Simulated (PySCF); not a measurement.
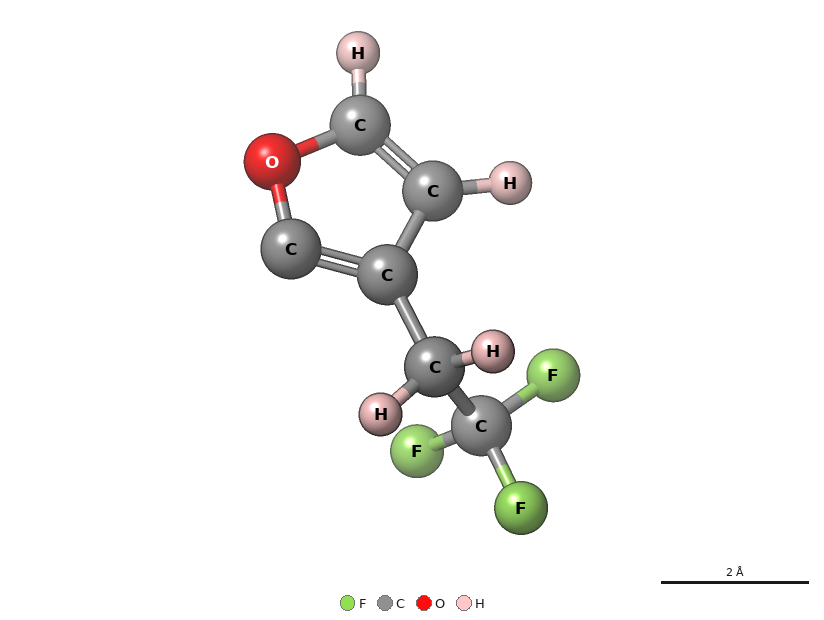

Atoms fade into the background with distance from the viewer. Charge 0, doublet. Computed geometry: PBE0-D3(BJ)/def2-SVP optimisation. No frequency run is at hand to confirm it as a minimum. Masses are those of the most abundant isotopes; constants are for the rigid equilibrium geometry.

Q: Classify the rotor and give the rotational constants (cm⁻¹).

A: An asymmetric top (C1): A = 0.115, B = 0.0261, C = 0.0245 cm⁻¹. Ray's parameter κ is −0.97, close to the prolate limit.

The PBE0-D3(BJ)/def2-SVP geometry optimisation behind this (14 atoms in its input) took 7.4 min of wall time on one thread (processor not recorded).
